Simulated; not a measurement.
# Lanthanum, beta-Sn type under PBE: from relaxation to bulk modulus, part 2 of 2

What does PBE give for lanthanum in the beta-Sn type structure? We relax it, solve it on a dense k-mesh, switch on spin-orbit coupling, then scale the cell to 7 volumes from 88 to 112 % of the relaxed one and try a fit of the equation of state. The k-meshes are 10×10×7 for the relaxation; 16×16×9 for the dense run; 10×10×5 for spin-orbit coupling; 11×11×6 for the volumes.

DFT, PBE, plane waves (420 eV) with PAW, scalar-relativistic. Earlier steps stand in the parts before.

## 8. Volume × 1.0

File input.yaml:

```yaml
crystal:
  lattice:
    - [-2.0879572302, 2.5389266474, 1.8615020594]
    - [2.5389266474, -2.0879572302, 1.8615020594]
    - [4.2533085027, 4.2533085027, -1.0355507457]
  atoms:
    - { symbol: La, position: [0.0413808848, 0.9586191152, 0.0] }
    - { symbol: La, position: [0.7086191152, 0.2913808848, 0.5] }
hamiltonian:
  xc: pbe
  pseudopotentials:
    kind: paw
    paw:
      La: "pseudopotentials/La.paw"
basis:
  ecutwfc: 420
  fft_grid_basis: typed
kpoints:
  mp_grid: { grid: [11, 11, 6], shift: [0, 0, 0] }
magnetization:
  spin_polarized: false
scf:
  occupations: { method: fermi_dirac, width: 0.1 }
  lower_state_search: "off"
output:
  stress: true
  write_density: true
  write_potential: true
  elf: true
  volumetric_format: npy
```

Run with:

```
$ dft run input.yaml --threads 1 --pin off --max-ram 3584MiB --backend cpu --events-out ev --progress --plain --runs-dir out
```

Output, shortened:

```text
[...]
Pseudopotentials: kind: paw
Pseudopotential: La, paw, valence charge 11, recommended cutoff 420 eV (normal), <dir>
Functional definition: PBE
[...]
Crystal: 2 atoms, lattice volume = 75.428 Å³
Basis set: ecut = 420 eV, 1473 PW (Γ)
Bands: 15, of which v1, the nominal top of the filled ones, is band 11 counted from 1 (10 counted from 0)
Symmetry: 4 space group operations
Space group: C2/c (ITA 15), of the structure as read, at distance tolerance 4.2e-5 Å
k-points: 204 of 726
[...]
SCF iter   1: F=—  HF=-12500.196448 eV  |F-HF|=—  |Δ(HF+E_count)|=         —  Δρ=2.34e-3  dr2=1.82e-3  ethr=1.77e-3  ⟨swp⟩=5.9  Hψ=16179  notcnv=0
[...]
SCF iter   6: F=-12500.198385 eV  HF=-12500.198385 eV  |F-HF|=2.00e-11  |Δ(HF+E_count)|=   5.02e-8  Δρ=2.83e-6  dr2=7.22e-9  ethr=4.55e-10  ⟨swp⟩=12.2  Hψ=25199  notcnv=0
[...]
SCF converged after 6 iterations
Free energy (F): -12500.198385 eV
[...]
E sigma→0 (E₀):  -12500.133922 eV
Entropy (-TS):   -0.128927 eV (-64.463 meV/atom)
Fermi energy:    10.826155 eV
[...]
--- Stress (GPa, compression-positive) ---
        0.021958      -0.063611       0.021166
       -0.063611       0.021958       0.021166
        0.021166       0.021166       0.075833
  P = ⅓ Tr σ = 0.0399 GPa (0.399 kbar)
--- Band table (eV; the first three rows and the last of 204) ---
  k-point 0: bands = ["-22.0369", "-21.8452", "-6.3644", "-5.2204", "-5.2188", "-5.0410", "-5.0401", "-5.0107", "7.6204", "9.0910", "11.8940", "12.1376", "12.1411", "12.2818", "12.3642"]
[...]
```

It took 41 s on 1 thread of Intel Xeon Platinum 8259CL at 2.50GHz (Skylake/Cascade Lake), shared host; peak memory 0.66 GiB.

## 9. Volume × 1.04

input.yaml, as its differences from that of step 8:

```diff
@@ -2,5 +2,5 @@
   lattice:
-    - [-2.0879572302, 2.5389266474, 1.8615020594]
-    - [2.5389266474, -2.0879572302, 1.8615020594]
-    - [4.2533085027, 4.2533085027, -1.0355507457]
+    - [-2.1154335026, 2.5723374085, 1.8859983167]
+    - [2.5723374085, -2.1154335026, 1.8859983167]
+    - [4.3092795069, 4.3092795069, -1.0491779762]
   atoms:
@@ -26,5 +26 @@
   stress: true
-  write_density: true
-  write_potential: true
-  elf: true
-  volumetric_format: npy
```

Run with:

```
$ dft run input.yaml --threads 1 --pin off --max-ram 3584MiB --backend cpu --events-out ev --progress --plain --runs-dir out
```

Output, shortened:

```text
[...]
[... 3 set-up lines as earlier in the session ...]
[...]
Crystal: 2 atoms, lattice volume = 78.445 Å³
Basis set: ecut = 420 eV, 1545 PW (Γ)
Bands: 15, of which v1, the nominal top of the filled ones, is band 11 counted from 1 (10 counted from 0)
[... 1 set-up line as earlier in the session ...]
Space group: C2/c (ITA 15), of the structure as read, at distance tolerance 4.3e-5 Å
k-points: 204 of 726
[...]
SCF iter   1: F=—  HF=-12500.187483 eV  |F-HF|=—  |Δ(HF+E_count)|=         —  Δρ=2.36e-3  dr2=1.87e-3  ethr=1.77e-3  ⟨swp⟩=5.8  Hψ=16406  notcnv=0
[...]
SCF iter   6: F=-12500.190080 eV  HF=-12500.190080 eV  |F-HF|=2.55e-9  |Δ(HF+E_count)|=   3.93e-8  Δρ=4.45e-6  dr2=2.16e-8  ethr=4.55e-10  ⟨swp⟩=4.5  Hψ=11400  notcnv=0
[...]
SCF converged after 6 iterations
Free energy (F): -12500.190080 eV
[...]
E sigma→0 (E₀):  -12500.123273 eV
Entropy (-TS):   -0.133613 eV (-66.806 meV/atom)
Fermi energy:    10.340776 eV
[...]
--- Stress (GPa, compression-positive) ---
       -0.933568      -0.110615       0.032584
       -0.110615      -0.933568       0.032584
        0.032584       0.032584      -0.836080
  P = ⅓ Tr σ = -0.9011 GPa (-9.011 kbar)
```

Wall time 30 s (1 thread of Intel Xeon Platinum 8259CL at 2.50GHz (Skylake/Cascade Lake), shared host); peak memory 0.67 GiB.

## 10. Volume × 1.08

input.yaml, as its differences from that of step 9:

```diff
@@ -2,5 +2,5 @@
   lattice:
-    - [-2.1154335026, 2.5723374085, 1.8859983167]
-    - [2.5723374085, -2.1154335026, 1.8859983167]
-    - [4.3092795069, 4.3092795069, -1.0491779762]
+    - [-2.1422139848, 2.6049020985, 1.9098742477]
+    - [2.6049020985, -2.1422139848, 1.9098742477]
+    - [4.3638331401, 4.3638331401, -1.0624601201]
   atoms:
@@ -26 +26,5 @@
   stress: true
+  write_density: true
+  write_potential: true
+  elf: true
+  volumetric_format: npy
```

Run with:

```
$ dft run input.yaml --threads 1 --pin off --max-ram 3584MiB --backend cpu --events-out ev --progress --plain --runs-dir out
```

Output, shortened:

```text
[...]
[... 3 set-up lines as earlier in the session ...]
[...]
Crystal: 2 atoms, lattice volume = 81.462 Å³
Basis set: ecut = 420 eV, 1629 PW (Γ)
Bands: 15, of which v1, the nominal top of the filled ones, is band 11 counted from 1 (10 counted from 0)
[... 2 set-up lines as earlier in the session ...]
k-points: 204 of 726
[...]
SCF iter   1: F=—  HF=-12500.162020 eV  |F-HF|=—  |Δ(HF+E_count)|=         —  Δρ=2.40e-3  dr2=2.15e-3  ethr=1.77e-3  ⟨swp⟩=6.0  Hψ=16633  notcnv=0
[...]
SCF iter   6: F=-12500.165177 eV  HF=-12500.165177 eV  |F-HF|=2.88e-9  |Δ(HF+E_count)|=   2.36e-8  Δρ=3.97e-6  dr2=1.39e-8  ethr=4.55e-10  ⟨swp⟩=12.3  Hψ=26440  notcnv=0
[...]
SCF converged after 6 iterations
Free energy (F): -12500.165177 eV
[...]
E sigma→0 (E₀):  -12500.096060 eV
Entropy (-TS):   -0.138235 eV (-69.117 meV/atom)
Fermi energy:    9.890170 eV
[...]
--- Stress (GPa, compression-positive) ---
       -1.768354      -0.145230       0.040946
       -0.145230      -1.768354       0.040946
        0.040946       0.040946      -1.638689
  P = ⅓ Tr σ = -1.7251 GPa (-17.251 kbar)
--- Band table (eV; the first three rows and the last of 204) ---
  k-point 0: bands = ["-23.0928", "-22.9526", "-7.2735", "-6.3657", "-6.3644", "-6.2216", "-6.2209", "-6.1969", "6.6619", "8.2462", "10.9188", "11.1525", "11.1554", "11.2370", "11.3039"]
[...]
```

Wall time 37 s (1 thread of Intel Xeon Platinum 8259CL at 2.50GHz (Skylake/Cascade Lake), shared host); peak memory 0.67 GiB.

## 11. Volume × 1.12

input.yaml, as its differences from that of step 10:

```diff
@@ -2,5 +2,5 @@
   lattice:
-    - [-2.1422139848, 2.6049020985, 1.9098742477]
-    - [2.6049020985, -2.1422139848, 1.9098742477]
-    - [4.3638331401, 4.3638331401, -1.0624601201]
+    - [-2.1683411206, 2.6366723284, 1.9331676928]
+    - [2.6366723284, -2.1683411206, 1.9331676928]
+    - [4.4170558628, 4.4170558628, -1.0754182279]
   atoms:
@@ -26,5 +26 @@
   stress: true
-  write_density: true
-  write_potential: true
-  elf: true
-  volumetric_format: npy
```

Run with:

```
$ dft run input.yaml --threads 1 --pin off --max-ram 3584MiB --backend cpu --events-out ev --progress --plain --runs-dir out
```

Output, shortened:

```text
[...]
[... 3 set-up lines as earlier in the session ...]
[...]
Crystal: 2 atoms, lattice volume = 84.479 Å³
Basis set: ecut = 420 eV, 1689 PW (Γ)
Bands: 15, of which v1, the nominal top of the filled ones, is band 11 counted from 1 (10 counted from 0)
[... 1 set-up line as earlier in the session ...]
Space group: C2/c (ITA 15), of the structure as read, at distance tolerance 4.4e-5 Å
k-points: 204 of 726
[...]
SCF iter   1: F=—  HF=-12500.122363 eV  |F-HF|=—  |Δ(HF+E_count)|=         —  Δρ=2.44e-3  dr2=2.56e-3  ethr=1.77e-3  ⟨swp⟩=6.1  Hψ=16902  notcnv=0
[...]
SCF iter   6: F=-12500.125760 eV  HF=-12500.125760 eV  |F-HF|=1.97e-8  |Δ(HF+E_count)|=   7.02e-8  Δρ=7.84e-6  dr2=7.14e-8  ethr=4.55e-10  ⟨swp⟩=3.2  Hψ=13940  notcnv=0
[...]
SCF converged after 6 iterations
Free energy (F): -12500.125760 eV
[...]
E sigma→0 (E₀):  -12500.054307 eV
Entropy (-TS):   -0.142906 eV (-71.453 meV/atom)
Fermi energy:    9.470587 eV
[...]
--- Stress (GPa, compression-positive) ---
       -2.495623      -0.170442       0.047006
       -0.170442      -2.495623       0.047006
        0.047006       0.047006      -2.342407
  P = ⅓ Tr σ = -2.4446 GPa (-24.446 kbar)
```

Run time: 33 s. Hardware: 1 thread of Intel Xeon Platinum 8259CL at 2.50GHz (Skylake/Cascade Lake), shared host; peak memory 0.68 GiB.

## 12. Fitting the volumes

The cell was scaled evenly, with its shape and the fractional positions fixed.

```tsv
V (Å³/atom)	E − E₀ (meV/atom)	P from the stress (GPa)	P from the fit (GPa)
33.188	46.6	3.76	3.63
34.697	19.1	2.35	2.22
36.205	4.2	1.11	0.99
37.714	0.1	0.04	-0.09
39.222	5.4	-0.90	-1.03
40.731	19.0	-1.73	-1.85
42.240	39.9	-2.44	-2.56
```

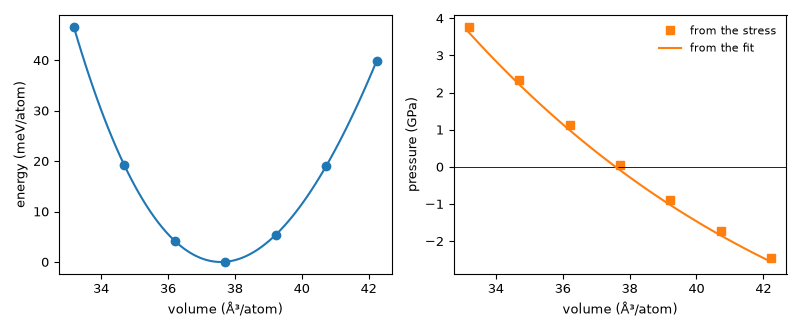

Energy and pressure against volume; the lines are the Birch-Murnaghan fit.

A third-order Birch-Murnaghan fit gives V₀ = 37.583 Å³/atom, B₀ = 25 GPa and B₀′ = 2.4; it misses no point by more than 0.03 meV/atom.

Fit and stress differ a little: one follows E(σ → 0), the other the smeared free energy.

## 13. Results

What follows sums up all 2 parts.

| quantity | value |
| --- | --- |
| space group (spins left aside) | P6_3/mmc (No. 194) |
| conventional cell | a = 3.778 Å, c = 6.104 Å (c/a = 1.616) |
| volume | 37.714 Å³/atom |
| shortest distance | 3.749 Å |
| gap on the mesh | none (levels filled in part) |
| relative to dhcp | +29 meV/atom |
| highest ELF outside the cores | 0.69, 2.61 Å from the nearest atom |
| V₀, B₀, B₀′ | 37.583 Å³/atom, 25 GPa, 2.4 |

In words: The relaxation shrank the cell by 4.0 % in volume. The cell has left its prototype: it ends as hcp. What follows belongs to that structure, not to the type named at the start. The mesh has less symmetry than the lattice, which may have let the distortion in. Against the reference form of lanthanum (dhcp, computed apart with the same settings) it stands 29 meV/atom higher. Levels at the Fermi energy are filled in part, as in a metal. Totals with and without spin-orbit coupling (-5.3 eV/atom apart) can't be read as binding, since the two-component data shift the zero of energy. B₀ comes out at 25 GPa; letting shape and positions relax at each volume could only lower it.
